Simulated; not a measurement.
**Geometry relaxation, with input and output: CH7B2NOSSi**

- system: CH7B2NOSSi
- method: RKS PBE-D4/cc-pVDZ

It belongs to a series of runs on one base structure; here: end point A relaxed.

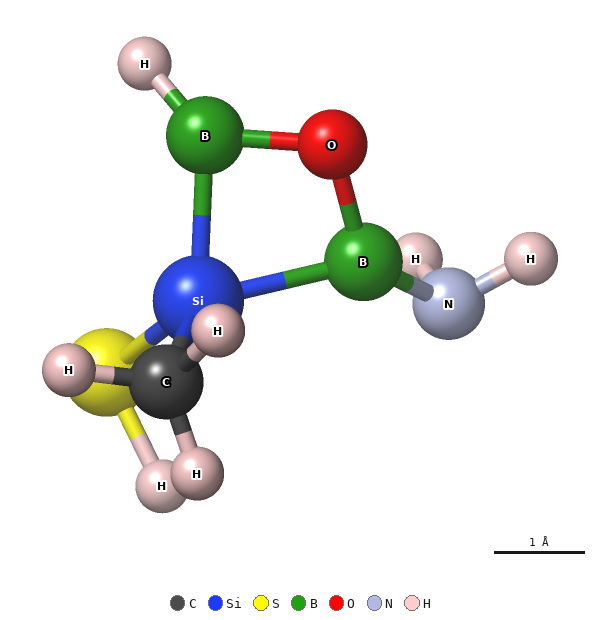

Fig. 1: The structure as given in the input (ball-and-stick view, seen at a tilt).

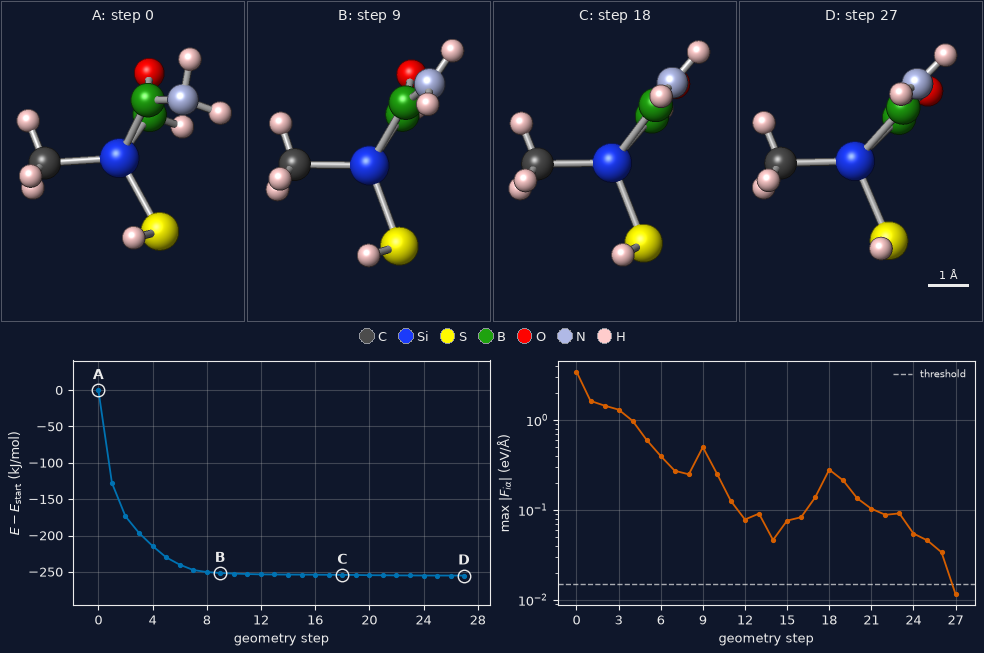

Fig. 2: Frames of the relaxation (ball-and-stick view, seen at a tilt) above the curves, on which the letters mark them (the first geometry is step 0 here and step 1 in the log).

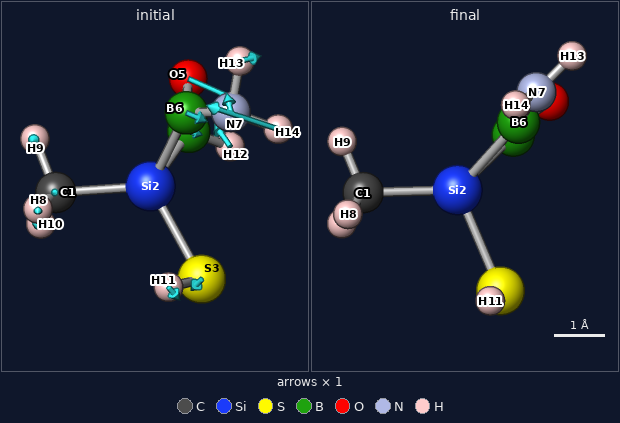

Fig. 3: Before (left) and after (right) the relaxation, at one scale (ball-and-stick view, seen at a tilt). The teal arrows give the displacements, at true length. The atom that moves furthest after the best rigid fit is H14 (1.88 Å). Largest moves by element: H 1.88 Å, O 1.13 Å, B 0.50 Å, S 0.45 Å, N 0.45 Å, C 0.13 Å. Among the contacts that change: Si2–B4 1.844 → 2.050 Å, B6–N7 1.525 → 1.395 Å, Si2–B6 1.915 → 2.038 Å, C1–H9 1.175 → 1.110 Å. Among the angles that change: B6–N7–H14 103.8° → 122.8°, Si2–B4–H12 127.5° → 145.3°, B6–N7–H13 105.4° → 122.7°. After 27 geometry steps the energy has fallen by 255.1 kJ/mol. The largest force component goes from 3.5 to 0.012 eV/Å. (Atoms are counted from 1 in the order of the input.)

The input that produced these results follows, with the program's output.

## Input file
```yaml
crystal:
  periodic: [false, false, false]
  atoms:
    - { symbol: C, position_ang: [0.6966, -0.5556, 2.013] }
    - { symbol: Si, position_ang: [-0.2638, -0.439, 0.3715] }
    - { symbol: S, position_ang: [-0.5866, -2.3201, -0.6215] }
    - { symbol: B, position_ang: [-1.7007, 0.7153, 0.3314] }
    - { symbol: O, position_ang: [-0.8304, 1.7261, -0.1816] }
    - { symbol: B, position_ang: [0.2707, 0.9832, -0.7946] }
    - { symbol: "N", position_ang: [0.8701, 0.937, -2.1966] }
    - { symbol: H, position_ang: [1.6947, -0.9278, 1.8339] }
    - { symbol: H, position_ang: [0.7519, 0.5292, 2.4611] }
    - { symbol: H, position_ang: [0.0823, -1.1452, 2.7342] }
    - { symbol: H, position_ang: [0.8228, -2.5366, -0.6907] }
    - { symbol: H, position_ang: [-2.8693, 0.445, 0.0643] }
    - { symbol: H, position_ang: [0.9937, 1.951, -2.4839] }
    - { symbol: H, position_ang: [0.0552, 0.6082, -2.8117] }
basis:
  gaussian: { orbitals: cc-pVDZ }
hamiltonian:
  xc: pbe
  dispersion: d4
relax:
  f_tol: 0.015
  max_steps: 40
```

Run as:
```bash
dft run input.yaml --threads 2 --pin off --max-ram 3072MiB --backend cpu --events-out ev --progress --plain --runs-dir out
```

## The program's output
```
The last accepted step is kept in [file] (removed where the run ends without a failure and the disk answers)
Engine: dft, aarch64-unknown-linux-gnu
Functional definition: PBE
  parameter kappa = 0.804
  parameter beta = 0.06672455060314922
  exchange = pbe_x(kappa = kappa, mu = beta*pi^2/3)
  correlation = pbe_c(beta = beta)
1716 factors; their error is unknown
mean field evaluation 1: about -24723.7987 eV, gradient 8.1e1 eV
mean field evaluation 2: about -24670.4592 eV, gradient 1.6e2 eV
mean field evaluation 4: about -24737.8399 eV, gradient 1.3e1 eV
mean field evaluation 8: about -24738.3193 eV, gradient 2.2e-1 eV
mean field evaluation 16: about -24738.2427 eV, gradient 6.3e-4 eV
mean field -24738.24272117 eV, -909.1136518197 hartree, gradient 4.4e-5 eV, S^2 0.000000; 0 other end points of the search recorded, 0 dependent functions left out
the calculation of the forces begins
reference -24738.24276322 eV, -909.1136533651 hartree; 34, 34 occupied and 107, 107 virtual orbitals, 1716 factors
relax step   1: F+E_penalty+E_count = -24738.63708490 eV  Δ(F+E_penalty+E_count) = +0.000e0 eV  max|allowed force component| = 3.482e0 eV/Å  Δτ_max = 0.0000 Å  (32 SCF iters, accepted)
these checks for a lower state are left out or cut short: starts, cluster_reference, orbital_swaps, neighbouring_geometries, increment
1716 factors; their error is unknown
mean field -24739.57558480 eV, -909.1626336549 hartree, gradient 9.1e-6 eV, S^2 0.000000; 0 other end points of the search recorded, 0 dependent functions left out
[... from here on the field's lines of each further geometry are left out, up to the last ...]
relax step   2: F+E_penalty+E_count = -24739.96003748 eV  Δ(F+E_penalty+E_count) = -1.323e0 eV  max|allowed force component| = 1.644e0 eV/Å  Δτ_max = 0.1949 Å  (32 SCF iters, accepted)
relax step   3: F+E_penalty+E_count = -24740.43672925 eV  Δ(F+E_penalty+E_count) = -4.767e-1 eV  max|allowed force component| = 1.456e0 eV/Å  Δτ_max = 0.2000 Å  (36 SCF iters, accepted)
relax step   4: F+E_penalty+E_count = -24740.67325158 eV  Δ(F+E_penalty+E_count) = -2.365e-1 eV  max|allowed force component| = 1.315e0 eV/Å  Δτ_max = 0.2000 Å  (29 SCF iters, accepted)
relax step   5: F+E_penalty+E_count = -24740.85917021 eV  Δ(F+E_penalty+E_count) = -1.859e-1 eV  max|allowed force component| = 9.855e-1 eV/Å  Δτ_max = 0.1994 Å  (30 SCF iters, accepted)
relax step   6: F+E_penalty+E_count = -24741.02108697 eV  Δ(F+E_penalty+E_count) = -1.619e-1 eV  max|allowed force component| = 6.035e-1 eV/Å  Δτ_max = 0.2000 Å  (31 SCF iters, accepted)
relax step   7: F+E_penalty+E_count = -24741.12534772 eV  Δ(F+E_penalty+E_count) = -1.043e-1 eV  max|allowed force component| = 4.004e-1 eV/Å  Δτ_max = 0.2000 Å  (31 SCF iters, accepted)
relax step   8: F+E_penalty+E_count = -24741.20198377 eV  Δ(F+E_penalty+E_count) = -7.664e-2 eV  max|allowed force component| = 2.743e-1 eV/Å  Δτ_max = 0.2000 Å  (29 SCF iters, accepted)
relax step   9: F+E_penalty+E_count = -24741.23105742 eV  Δ(F+E_penalty+E_count) = -2.907e-2 eV  max|allowed force component| = 2.504e-1 eV/Å  Δτ_max = 0.1756 Å  (29 SCF iters, accepted)
relax step  10: F+E_penalty+E_count = -24741.24466202 eV  Δ(F+E_penalty+E_count) = -1.360e-2 eV  max|allowed force component| = 5.033e-1 eV/Å  Δτ_max = 0.1320 Å  (30 SCF iters, accepted)
relax step  11: F+E_penalty+E_count = -24741.25295607 eV  Δ(F+E_penalty+E_count) = -8.294e-3 eV  max|allowed force component| = 2.554e-1 eV/Å  Δτ_max = 0.0956 Å  (30 SCF iters, accepted)
relax step  12: F+E_penalty+E_count = -24741.25942524 eV  Δ(F+E_penalty+E_count) = -6.469e-3 eV  max|allowed force component| = 1.263e-1 eV/Å  Δτ_max = 0.0620 Å  (29 SCF iters, accepted)
relax step  13: F+E_penalty+E_count = -24741.26411089 eV  Δ(F+E_penalty+E_count) = -4.686e-3 eV  max|allowed force component| = 7.862e-2 eV/Å  Δτ_max = 0.0624 Å  (31 SCF iters, accepted)
relax step  14: F+E_penalty+E_count = -24741.26595098 eV  Δ(F+E_penalty+E_count) = -1.840e-3 eV  max|allowed force component| = 9.151e-2 eV/Å  Δτ_max = 0.0235 Å  (30 SCF iters, accepted)
relax step  15: F+E_penalty+E_count = -24741.26731731 eV  Δ(F+E_penalty+E_count) = -1.366e-3 eV  max|allowed force component| = 4.654e-2 eV/Å  Δτ_max = 0.0544 Å  (30 SCF iters, accepted)
relax step  16: F+E_penalty+E_count = -24741.26796362 eV  Δ(F+E_penalty+E_count) = -6.463e-4 eV  max|allowed force component| = 7.646e-2 eV/Å  Δτ_max = 0.0411 Å  (29 SCF iters, accepted)
relax step  17: F+E_penalty+E_count = -24741.26896363 eV  Δ(F+E_penalty+E_count) = -1.000e-3 eV  max|allowed force component| = 8.341e-2 eV/Å  Δτ_max = 0.0537 Å  (30 SCF iters, accepted)
relax step  18: F+E_penalty+E_count = -24741.27055894 eV  Δ(F+E_penalty+E_count) = -1.595e-3 eV  max|allowed force component| = 1.385e-1 eV/Å  Δτ_max = 0.0755 Å  (30 SCF iters, accepted)
relax step  19: F+E_penalty+E_count = -24741.27125544 eV  Δ(F+E_penalty+E_count) = -6.965e-4 eV  max|allowed force component| = 2.822e-1 eV/Å  Δτ_max = 0.1084 Å  (30 SCF iters, accepted)
relax step  20: F+E_penalty+E_count = -24741.27268846 eV  Δ(F+E_penalty+E_count) = -1.433e-3 eV  max|allowed force component| = 2.139e-1 eV/Å  Δτ_max = 0.0789 Å  (30 SCF iters, accepted)
relax step  21: F+E_penalty+E_count = -24741.27608854 eV  Δ(F+E_penalty+E_count) = -3.400e-3 eV  max|allowed force component| = 1.352e-1 eV/Å  Δτ_max = 0.0851 Å  (30 SCF iters, accepted)
relax step  22: F+E_penalty+E_count = -24741.27695524 eV  Δ(F+E_penalty+E_count) = -8.667e-4 eV  max|allowed force component| = 1.038e-1 eV/Å  Δτ_max = 0.0188 Å  (31 SCF iters, accepted)
relax step  23: F+E_penalty+E_count = -24741.27887418 eV  Δ(F+E_penalty+E_count) = -1.919e-3 eV  max|allowed force component| = 8.869e-2 eV/Å  Δτ_max = 0.0903 Å  (30 SCF iters, accepted)
relax step  24: F+E_penalty+E_count = -24741.27964319 eV  Δ(F+E_penalty+E_count) = -7.690e-4 eV  max|allowed force component| = 9.197e-2 eV/Å  Δτ_max = 0.0385 Å  (30 SCF iters, accepted)
relax step  25: F+E_penalty+E_count = -24741.28051172 eV  Δ(F+E_penalty+E_count) = -8.685e-4 eV  max|allowed force component| = 5.494e-2 eV/Å  Δτ_max = 0.0530 Å  (30 SCF iters, accepted)
relax step  26: F+E_penalty+E_count = -24741.28092873 eV  Δ(F+E_penalty+E_count) = -4.170e-4 eV  max|allowed force component| = 4.593e-2 eV/Å  Δτ_max = 0.0326 Å  (30 SCF iters, accepted)
relax step  27: F+E_penalty+E_count = -24741.28110782 eV  Δ(F+E_penalty+E_count) = -1.791e-4 eV  max|allowed force component| = 3.397e-2 eV/Å  Δτ_max = 0.0147 Å  (30 SCF iters, accepted)
the calculation of the forces begins
reference -24740.91101391 eV, -909.2117097693 hartree; 34, 34 occupied and 107, 107 virtual orbitals, 1716 factors
relax step  28: F+E_penalty+E_count = -24741.28117021 eV  Δ(F+E_penalty+E_count) = -6.239e-5 eV  max|allowed force component| = 1.163e-2 eV/Å  Δτ_max = 0.0044 Å  (24 SCF iters, accepted)
1716 factors; their error is unknown
mean field evaluation 224: about -24740.9110 eV, gradient 3.2e-2 eV
mean field -24740.91096868 eV, -909.2117081071 hartree, gradient 1.1e-5 eV, S^2 0.000000; 1 other end points of the search recorded, 0 dependent functions left out
the calculation of the forces begins
reference -24740.91101391 eV, -909.2117097693 hartree; 34, 34 occupied and 107, 107 virtual orbitals, 1716 factors
Total energy: -24741.28121544 eV, -909.2253144248 hartree
Atom 0 at     0.863860    -0.582886     1.974455 Å, force     0.002058     0.003459     0.001516 eV/Å
Atom 1 at    -0.272670    -0.507147     0.454191 Å, force    -0.002252    -0.006840    -0.008136 eV/Å
Atom 2 at    -0.813784    -2.522003    -0.242759 Å, force    -0.006881     0.002654     0.003821 eV/Å
Atom 3 at    -1.914678     0.688922     0.181468 Å, force     0.003187     0.008537     0.007943 eV/Å
Atom 4 at    -1.442916     1.304104    -0.976574 Å, force    -0.006189     0.000596    -0.007301 eV/Å
Atom 5 at    -0.093355     0.803853    -1.095371 Å, force     0.011416     0.003345    -0.000573 eV/Å
Atom 6 at     0.766229     1.328967    -2.060198 Å, force     0.002092    -0.011147     0.011627 eV/Å
Atom 7 at     1.821637    -1.084312     1.726407 Å, force    -0.001132    -0.000134    -0.000249 eV/Å
Atom 8 at     1.088127     0.439687     2.342095 Å, force    -0.001007    -0.001780    -0.001055 eV/Å
Atom 9 at     0.374947    -1.155538     2.787854 Å, force     0.000638    -0.000355     0.001291 eV/Å
Atom 10 at     0.411164    -2.810596    -0.780393 Å, force     0.007038    -0.002101    -0.002326 eV/Å
Atom 11 at    -3.005816     1.003694     0.615535 Å, force     0.000962    -0.003378    -0.003318 eV/Å
Atom 12 at     0.479491     2.056311    -2.719587 Å, force    -0.001012     0.001917    -0.001798 eV/Å
Atom 13 at     1.724964     1.007644    -2.178322 Å, force    -0.008917     0.005226    -0.001441 eV/Å
Dipole moment:     0.718668     0.321041    -0.229411 e Å
```

## Trajectory as extended XYZ (Å, eV, eV/Å), 8 of the 28 frames kept, from step=1 to step=28
```
14
Properties=species:S:1:pos:R:3:forces:R:3 step=1 energy=-24738.63708
C     0.6966   -0.5556    2.0130   -1.2786   1.8879   0.8548
Si   -0.2638   -0.4390    0.3715    2.6854  -3.4816   1.9687
S    -0.5866   -2.3201   -0.6215    1.2151  -1.0404  -0.1902
B    -1.7007    0.7153    0.3314   -0.6251   0.5002  -1.6051
O    -0.8304    1.7261   -0.1816   -0.7792   2.6203  -0.9865
B     0.2707    0.9832   -0.7946   -0.8493  -1.1153  -1.4708
N     0.8701    0.9370   -2.1966   -1.3405   1.8879   1.0956
H     1.6947   -0.9278    1.8339    0.8008  -0.4500   0.1656
H     0.7519    0.5292    2.4611    0.0776  -1.5259  -0.6915
H     0.0823   -1.1452    2.7342    0.4858  -0.1213  -0.1071
H     0.8228   -2.5366   -0.6907   -1.2226   0.0654  -0.0344
H    -2.8693    0.4450    0.0643   -0.0293   1.2475   0.4443
H     0.9937    1.9510   -2.4839   -0.1446  -0.7442  -0.1951
H     0.0552    0.6082   -2.8117    1.0042   0.2695   0.7518
14
Properties=species:S:1:pos:R:3:forces:R:3 step=5 energy=-24740.85917
C     0.6870   -0.5847    2.0253   -0.0099  -0.0547  -0.0402
Si   -0.2424   -0.6152    0.3607   -0.0366   0.1660  -0.0259
S    -0.4988   -2.6111   -0.4973   -0.0176  -0.0267   0.0485
B    -1.6947    0.8079    0.1871   -0.0866  -0.0057  -0.0990
O    -0.8703    1.8292   -0.3214   -0.0666  -0.1344   0.1962
B     0.1212    0.9457   -0.8674    0.3618  -0.1610  -0.2265
N     0.8027    1.2247   -2.0918   -0.9855  -0.3769  -0.5250
H     1.7302   -0.9396    1.9045   -0.0117  -0.0061  -0.0064
H     0.7106    0.4517    2.4187    0.0026   0.0068  -0.0141
H     0.1741   -1.2347    2.7618   -0.0014   0.0021  -0.0026
H     0.8383   -2.7598   -0.7524   -0.0126  -0.0273   0.0112
H    -2.9012    0.9602    0.1964    0.0431   0.1274   0.1306
H     0.4391    2.0883   -2.5435    0.2019  -0.3976  -0.0602
H     0.6912    0.4079   -2.7519    0.6191   0.8881   0.6135
14
Properties=species:S:1:pos:R:3:forces:R:3 step=9 energy=-24741.23106
C     0.7125   -0.5913    1.8889    0.0169  -0.0657   0.1584
Si   -0.3139   -0.6161    0.2904    0.0237  -0.0105  -0.0142
S    -0.5933   -2.6616   -0.4537    0.0171   0.0272   0.0304
B    -1.8141    0.7710    0.2322   -0.1035   0.0311   0.0451
O    -1.0720    1.7601   -0.4173   -0.0009  -0.1918  -0.0256
B     0.0058    0.9494   -0.9444    0.1208   0.0098  -0.1232
N     0.7006    1.3122   -2.0990    0.0360  -0.0051  -0.2504
H     1.7284   -0.9981    1.7090    0.0057  -0.0115   0.0008
H     0.8202    0.4507    2.2552   -0.0142  -0.0112  -0.0212
H     0.2259   -1.1993    2.6805    0.0312   0.0339  -0.0538
H     0.7402   -2.9773   -0.3994   -0.0593   0.0250   0.0095
H    -2.9781    0.9773    0.5149    0.0095   0.0528  -0.0077
H     0.4599    2.1185   -2.6834   -0.0032  -0.0023   0.1046
H     1.3651    0.6753   -2.5451   -0.0799   0.1181   0.1473
14
Properties=species:S:1:pos:R:3:forces:R:3 step=13 energy=-24741.26411
C     0.7698   -0.6058    1.8834   -0.0242  -0.0390  -0.0248
Si   -0.3023   -0.5899    0.3067   -0.0283   0.0443   0.0568
S    -0.6882   -2.6434   -0.3736    0.0781   0.0500   0.0346
B    -1.8664    0.7368    0.2132    0.0738  -0.0370  -0.0164
O    -1.2184    1.6400   -0.6281   -0.0039   0.0014   0.0092
B    -0.0238    0.9257   -1.0288   -0.0786  -0.0599  -0.0301
N     0.7220    1.3612   -2.1226   -0.0135   0.0284   0.0372
H     1.7661   -1.0470    1.6765    0.0094  -0.0049   0.0042
H     0.9196    0.4240    2.2680   -0.0160  -0.0026  -0.0303
H     0.2736   -1.2123    2.6666    0.0111  -0.0063   0.0230
H     0.6242   -3.0281   -0.2822   -0.0422  -0.0064  -0.0202
H    -3.0008    0.9702    0.5819   -0.0028   0.0281  -0.0169
H     0.4704    2.1822   -2.6786    0.0153  -0.0117   0.0012
H     1.5416    0.8572   -2.4535    0.0219   0.0156  -0.0276
14
Properties=species:S:1:pos:R:3:forces:R:3 step=16 energy=-24741.26796
C     0.7925   -0.6133    1.8851   -0.0144   0.0031  -0.0244
Si   -0.3084   -0.5761    0.3307    0.0315   0.0371  -0.0022
S    -0.7182   -2.6231   -0.3433   -0.0255  -0.0105   0.0082
B    -1.8869    0.7279    0.2024   -0.0003   0.0453  -0.0455
O    -1.2798    1.5862   -0.7146    0.0045  -0.0765   0.0411
B    -0.0481    0.9038   -1.0551    0.0179   0.0044  -0.0048
N     0.7383    1.3741   -2.1072   -0.0096  -0.0436   0.0478
H     1.7775   -1.0711    1.6577   -0.0074   0.0057   0.0017
H     0.9660    0.4172    2.2569    0.0036  -0.0017   0.0041
H     0.3065   -1.2077    2.6842    0.0008   0.0018   0.0027
H     0.5884   -3.0253   -0.2833    0.0144   0.0007  -0.0176
H    -3.0132    0.9789    0.5861    0.0084   0.0003   0.0011
H     0.4758    2.1881   -2.6681    0.0215  -0.0044  -0.0196
H     1.5967    0.9110   -2.4027   -0.0453   0.0384   0.0073
14
Properties=species:S:1:pos:R:3:forces:R:3 step=20 energy=-24741.27269
C     0.8238   -0.5924    1.9273    0.0280   0.0118  -0.0036
Si   -0.2973   -0.5518    0.3916   -0.0620  -0.0124  -0.0523
S    -0.7811   -2.5869   -0.2751    0.2139  -0.0569  -0.0417
B    -1.9102    0.7019    0.1893    0.0812   0.1158   0.0266
O    -1.3522    1.4813   -0.8248    0.0098  -0.1423  -0.0168
B    -0.0702    0.8524   -1.0742    0.0273   0.0909   0.0429
N     0.7580    1.3470   -2.0829    0.0300  -0.0346  -0.0078
H     1.7955   -1.0727    1.6880   -0.0179   0.0050   0.0075
H     1.0258    0.4384    2.2852   -0.0046  -0.0079   0.0015
H     0.3426   -1.1687    2.7428   -0.0035   0.0033  -0.0106
H     0.5227   -2.9359   -0.5525   -0.1990   0.0396   0.0302
H    -3.0210    0.9793    0.5994   -0.0043  -0.0219  -0.0196
H     0.4831    2.1356   -2.6755    0.0317  -0.0372   0.0057
H     1.6678    0.9432   -2.3099   -0.1306   0.0466   0.0378
14
Properties=species:S:1:pos:R:3:forces:R:3 step=24 energy=-24741.27964
C     0.8486   -0.5858    1.9666   -0.0202   0.0076   0.0041
Si   -0.2790   -0.5200    0.4375   -0.0091   0.0081   0.0125
S    -0.7950   -2.5378   -0.2659    0.0920  -0.0109  -0.0332
B    -1.9106    0.6981    0.1915   -0.0075   0.0202   0.0222
O    -1.4113    1.3796   -0.9169    0.0348  -0.0457   0.0066
B    -0.0830    0.8299   -1.0770   -0.0296  -0.0108  -0.0091
N     0.7621    1.3231   -2.0693    0.0256   0.0309  -0.0425
H     1.8142   -1.0762    1.7283    0.0032  -0.0010  -0.0080
H     1.0570    0.4410    2.3317    0.0078  -0.0005   0.0035
H     0.3600   -1.1604    2.7790   -0.0003   0.0000  -0.0068
H     0.4587   -2.8270   -0.7440   -0.0836   0.0062   0.0271
H    -3.0124    0.9880    0.6157   -0.0026   0.0003  -0.0050
H     0.4770    2.0585   -2.7220    0.0218  -0.0225   0.0259
H     1.7007    0.9598   -2.2264   -0.0323   0.0181   0.0025
14
Properties=species:S:1:pos:R:3:forces:R:3 step=28 energy=-24741.28117
C     0.8639   -0.5829    1.9745    0.0021   0.0035   0.0015
Si   -0.2727   -0.5071    0.4542   -0.0023  -0.0068  -0.0081
S    -0.8138   -2.5220   -0.2428   -0.0069   0.0027   0.0038
B    -1.9147    0.6889    0.1815    0.0032   0.0085   0.0079
O    -1.4429    1.3041   -0.9766   -0.0062   0.0006  -0.0073
B    -0.0934    0.8039   -1.0954    0.0114   0.0033  -0.0006
N     0.7662    1.3290   -2.0602    0.0021  -0.0111   0.0116
H     1.8216   -1.0843    1.7264   -0.0011  -0.0001  -0.0002
H     1.0881    0.4397    2.3421   -0.0010  -0.0018  -0.0011
H     0.3749   -1.1555    2.7879    0.0006  -0.0004   0.0013
H     0.4112   -2.8106   -0.7804    0.0070  -0.0021  -0.0023
H    -3.0058    1.0037    0.6155    0.0010  -0.0034  -0.0033
H     0.4795    2.0563   -2.7196   -0.0010   0.0019  -0.0018
H     1.7250    1.0076   -2.1783   -0.0089   0.0052  -0.0014
```

## Results in brief

```json
{"quantity": "outcome", "value": "converged"}
{"quantity": "total energy", "value": "−24741.2812 eV"}
{"quantity": "mean-field energy", "value": "−24740.9110 eV"}
{"quantity": "largest force (length of the vector) at the end", "value": "0.016 eV/Å"}
{"quantity": "hardware", "value": "2 threads of Arm Neoverse V1, 24 GiB of memory available, shared host"}
{"quantity": "wall time", "value": "2.3 min (CPU time 4.5 min)"}
{"quantity": "peak memory", "value": "0.23 GiB"}
```
